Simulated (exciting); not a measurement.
# Sr₂Re: 7 runs along one coordinate

System: Sr₂Re (F-43m, 3 atoms in the cell).
Method: Kohn-Sham DFT of a periodic cell, PBE, all-electron LAPW+lo, shipped species files, no spin polarisation (exciting sodium).

The 7 runs differ only in the geometry, by an even scaling of the cell at fixed fractional positions. The structure was made by swapping elements on the sites of another compound; it need not be a known phase.

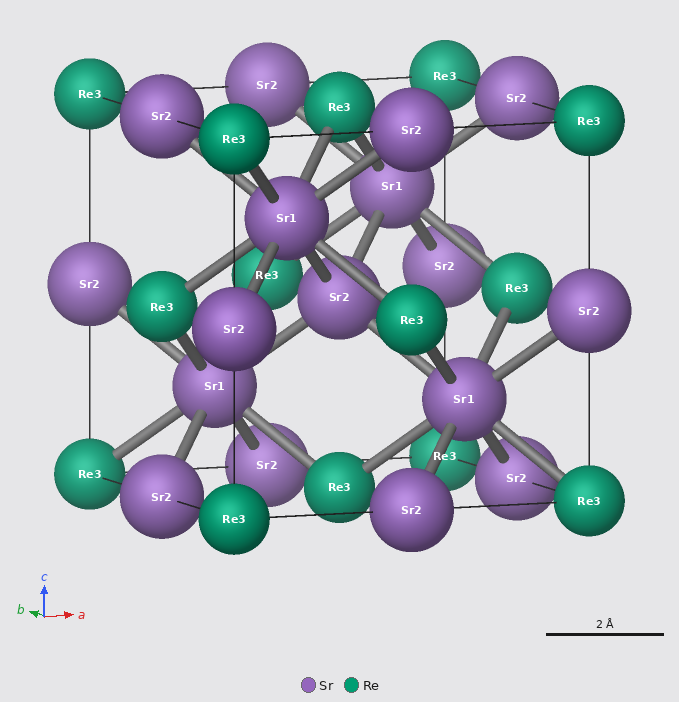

Figure 1. The structure of run 4 (ball-and-stick view of the cell 4 times as large as that of the calculation, set on its symmetry axes, seen slightly off an axis; atoms are numbered from 1 in the order of the input). An atom can appear more than once, as a periodic image.

### Input of run 4
```
<input>
  <title>Sr2Re</title>
  <structure speciespath="./" tshift="false">
    <crystal scale="1">
      <basevect>0.000000000000 6.235195492205 6.235195492205</basevect>
      <basevect>6.235195492205 0.000000000000 6.235195492205</basevect>
      <basevect>6.235195492205 6.235195492205 0.000000000000</basevect>
    </crystal>
    <species speciesfile="Sr.xml" rmt="2.3">
      <atom coord="0.250000000000 0.250000000000 0.250000000000"/>
      <atom coord="0.500000000000 0.500000000000 0.500000000000"/>
    </species>
    <species speciesfile="Re.xml" rmt="2.3">
      <atom coord="0.000000000000 0.000000000000 0.000000000000"/>
    </species>
  </structure>
  <groundstate do="fromscratch" ngridk="7 7 7" rgkmax="9" gmaxvr="14" lmaxapw="10" lmaxmat="10" lmaxvr="8" xctype="GGA_PBE" stype="Fermi Dirac" swidth="0.00183747" nempty="16" ValenceRelativity="iora*" epsengy="1e-05" epspot="1e-05" maxscl="60" tforce="true" outputlevel="normal"/>
</input>
```

Command:
```bash
OMP_NUM_THREADS=1 exciting_smp
```

Run 2 has the same physical settings and fractional positions; its lattice vectors (Å) are:
```
   0.000000    3.254930    3.254930
   3.254930    0.000000    3.254930
   3.254930    3.254930    0.000000
```

### Results, with one run withheld

```csv
run,volume per atom (Å³),"free energy per atom, from the lowest run given (meV)"
1,22.511,267.73
2,22.990,?
3,23.469,159.21
4,23.948,112.86
5,24.427,71.22
6,24.906,33.51
7,25.384,0.00
```

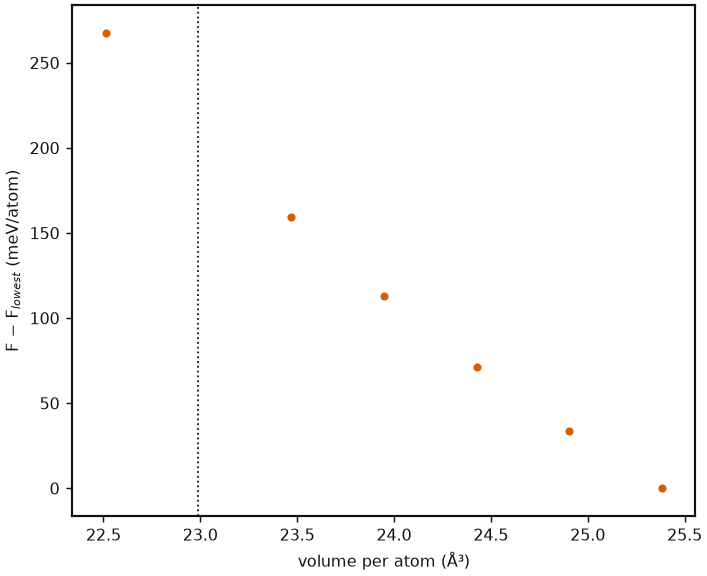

Figure 2. Free energy per atom of the runs given; the dotted line marks run 2.

What should run 2 give?

A cubic polynomial in V^(−2/3) (the Birch–Murnaghan form), fitted to the 6 runs given, misses them by at most 0.09 meV per atom. With x = V^(−2/3) − 0.11993 Å⁻², it reads F = 101.16 + 26873 x + 6.0961e+05 x² + 1.8083e+06 x³ (meV per atom). At run 2 it gives 210.67 meV per atom, and the run itself gives 210.84. The fit has no minimum inside this range.

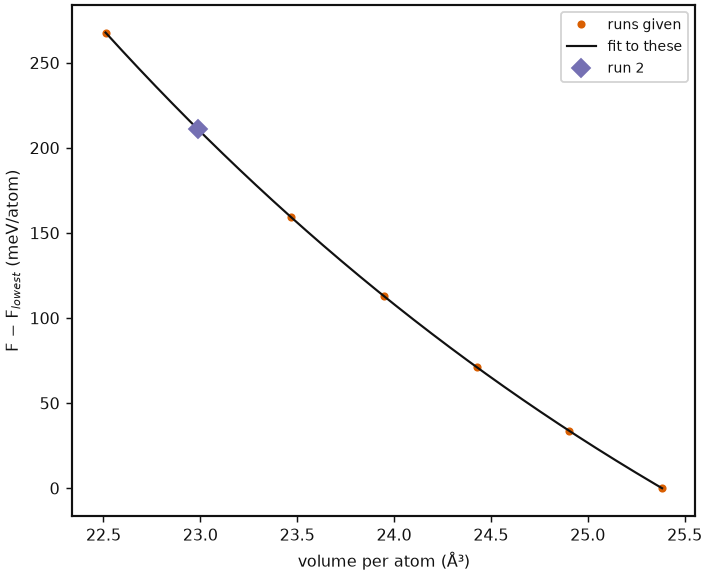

Figure 3. The fit and the withheld run.

### Some lines of the output (run 2)
```
[...]
 Total energy                               :    -23077.46979243
 Fermi energy                               :         0.35190824
 DOS at Fermi energy (states/Ha/cell)       :       166.72497711
 Absolute change in total energy   (target) :  0.243364E-04  ( 0.100000E-04)
 Total energy                               :    -23077.46979826
 Fermi energy                               :         0.35190825
 DOS at Fermi energy (states/Ha/cell)       :       166.72489919
 Absolute change in total energy   (target) :  0.583047E-05  ( 0.100000E-04)
 Total energy                               :    -23077.46980112
 DOS at Fermi energy (states/Ha/cell)       :       166.72487143
 Absolute change in total energy   (target) :  0.286119E-05  ( 0.100000E-04)
 Total energy                               :    -23077.46978300
 Fermi energy                               :         0.35190826
 DOS at Fermi energy (states/Ha/cell)       :       166.72493978
```

Notes: Spin–orbit coupling is left out, which matters for Re.

Wall-clock times with 3 atoms in the input: PBE equation of state (6 runs), 4.7 to 8 min each; PBE single point, 7.4 min. They ran on one thread of Arm Neoverse V1. This isn't a like-for-like benchmark. The hosts were shared with other jobs, which can slow a run.
